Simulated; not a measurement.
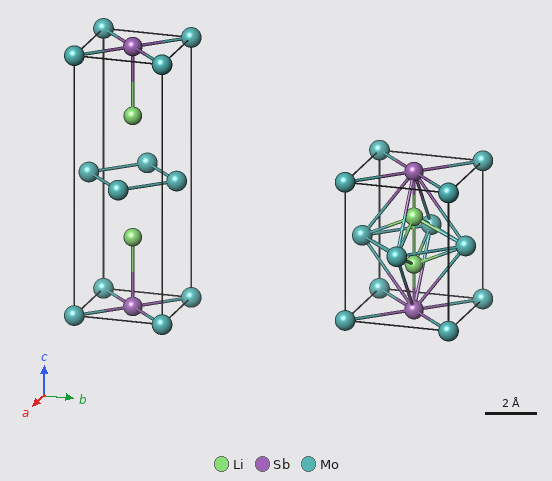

Two geometries of crystalline Li2SbMo3 (a generated structure, set up in P4/mmm) (coarse preliminary run), drawn at one scale. One is the start of a relaxation, the other its converged end. Style: ball-and-stick. Shown: the cell of the calculation, from a free direction.

Level of theory: DFT PBE, scalar-relativistic, plane waves, PAW. Settings: plane-wave cutoff 420 eV; k-point mesh 4 × 4 × 4; occupations gaussian; smearing width 0.1 eV; no spin polarisation; cell and atoms relaxed; force threshold 0.04 eV/Å; at most 70 steps.

Which of the two is the end point?

Answer. The left one is the relaxed one. After 20 accepted moves (24 points after the start) the energy has fallen by 6.925 eV per cell of the calculation. Largest force component: 4.6 eV/Å at the start, 0.035 eV/Å at the end. The pressure goes from 1.81 to −0.16 GPa. The line search rejected the trial step at point 9 of the run, counted from 0. The SCF was repeated 3 times at an unchanged geometry on a basis and grid sized afresh for the cell, which shifted the energy by 0.626 eV per cell of the calculation at most. The largest moves relative to the cell, 0.65 Å, are those of Li atoms. Mo and Sb stay in place. The volume changes by +35.5 %, with a = b 4.278 → 3.631 Å (−15.1 %), c 5.708 → 10.737 Å (+88.1 %). Near-neighbour distances that change, for instance: Li–Li 1.970 → 5.013 Å, Mo–Sb 3.567 → 5.667 Å, Li–Sb 1.869 → 2.862 Å, Li–Mo 2.355 → 3.095 Å. Near contacts open: Li–Li (1.97 → 5.01 Å), Li–Mo (2.35 → 3.09 Å). The space group stays P4/mmm (No. 123).

The PBE cell relaxation behind this (6 atoms in its input) took 94 s on one thread of Intel Xeon Platinum 8488C (Sapphire Rapids), with a peak memory of 0.49 GiB. Launch command: `dft run input.yaml --threads 1 --pin off --max-ram 2560MiB --backend cpu --events-out ev --progress --plain --runs-dir out`. The host was shared with other jobs. The program was a development build.
